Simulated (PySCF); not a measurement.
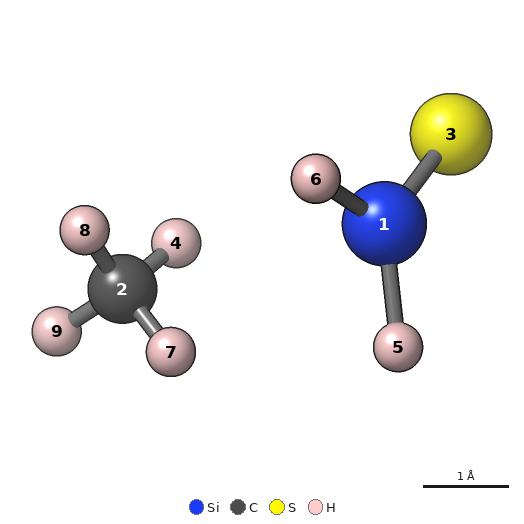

Atoms carry their numbers in the input. Computed geometry: PBE0-D4/def2-TZVP optimisation. No frequency run is at hand to confirm it as a minimum.

Describe the coordination of atom 1.

Answer. Si1 has 3 neighbours (S3 at 1.94, H5 at 1.49, H6 at 1.48 Å); the arrangement is trigonal planar.

What is the geometry at C2?

Answer. C2 has 4 neighbours (H4 at 1.09, H7 at 1.09, H8 at 1.09, H9 at 1.09 Å); the arrangement is tetrahedral.

Cost: the PBE0-D4/def2-TZVP run behind this (9 atoms in its input) took 3.1 min of wall time on 4 threads of Arm Neoverse V1. The host was shared with other jobs.
